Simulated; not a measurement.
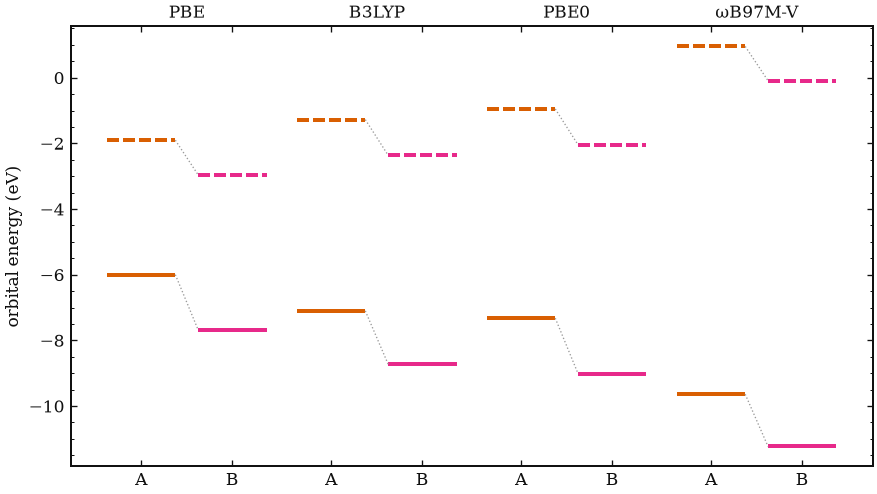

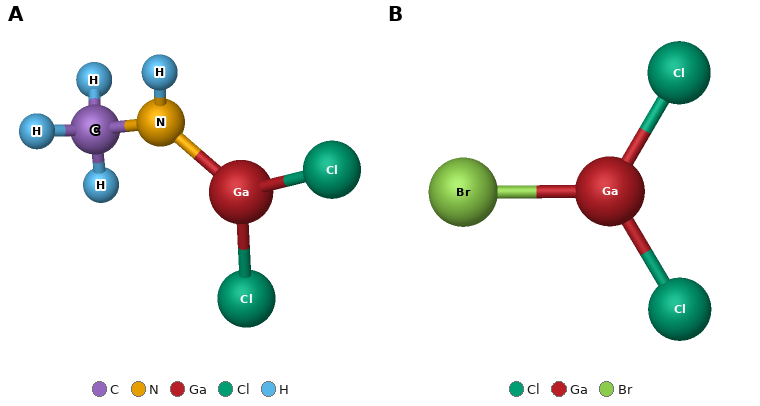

One change: A, CH₄Cl₂GaN (SMILES C[NH][Ga]([Cl])[Cl]), becomes B, GaBrCl₂ (SMILES [Cl][Ga]([Cl])[Br]). CH₄N (bound through N) on Ga is replaced by Br. HOMO (solid) and LUMO (dashed) computed in def2-TZVPP at PBE0-D4/def2-TZVP geometries, both minima by their frequencies, gas phase. Empty levels above zero depend strongly on the basis.

### What does the change do to HOMO and LUMO?

PBE: the HOMO falls by 1.68 eV, the LUMO falls by 1.06 eV, and the separation goes from 4.09 to 4.72 eV. B3LYP: the HOMO falls by 1.62 eV, the LUMO falls by 1.08 eV, and the separation goes from 5.83 to 6.36 eV. PBE0: the HOMO falls by 1.69 eV, the LUMO falls by 1.09 eV, and the separation goes from 6.37 to 6.97 eV. ωB97M-V: the HOMO falls by 1.59 eV, the LUMO falls by 1.05 eV, and the separation goes from 10.59 to 11.14 eV.

### Do the functionals agree on the effect?

They agree on the direction for both levels; the HOMO shift lies between −1.69 and −1.59 eV and the LUMO shift between −1.09 and −1.05 eV, while the separations themselves differ by up to 6.5 eV between functionals.

Caveats: one conformer of each flexible molecule.
